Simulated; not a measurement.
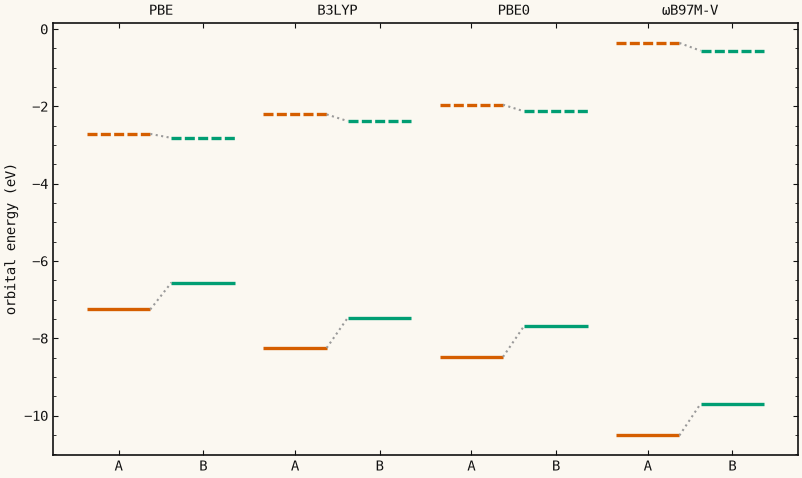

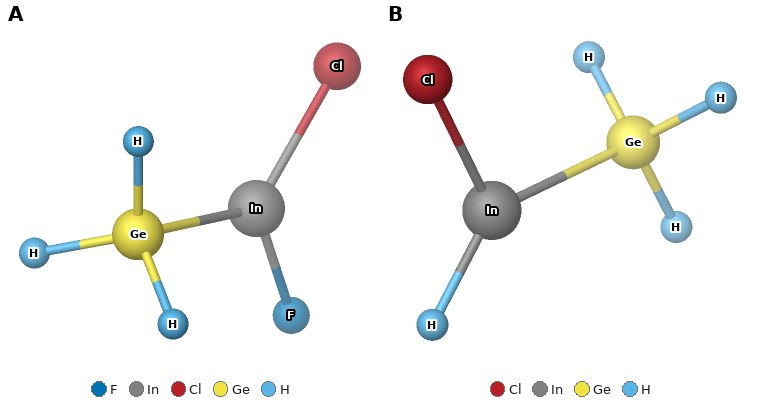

One change: A, InGeH₃ClF (SMILES [F][In]([Cl])[GeH3]), becomes B, InGeH₄Cl (SMILES [Cl][InH][GeH3]). F on In is replaced by H. HOMO (solid) and LUMO (dashed) computed in def2-TZVPP at PBE0-D4/def2-TZVP geometries, both minima by their frequencies, gas phase.

**What does the change do to HOMO and LUMO?**

PBE: the HOMO rises by 0.70 eV, the LUMO falls by 0.10 eV, and the separation goes from 4.54 to 3.74 eV. B3LYP: the HOMO rises by 0.78 eV, the LUMO falls by 0.17 eV, and the separation goes from 6.04 to 5.08 eV. PBE0: the HOMO rises by 0.80 eV, the LUMO falls by 0.17 eV, and the separation goes from 6.52 to 5.55 eV. ωB97M-V: the HOMO rises by 0.82 eV, the LUMO falls by 0.20 eV, and the separation goes from 10.15 to 9.13 eV.

**Do the functionals agree on the effect?**

They agree on the direction for both levels; the HOMO shift lies between 0.70 and 0.82 eV and the LUMO shift between −0.20 and −0.10 eV, while the separations themselves differ by up to 5.6 eV between functionals.

Note: core potentials past krypton; spin-orbit coupling is left out, and with In it can shift these values.
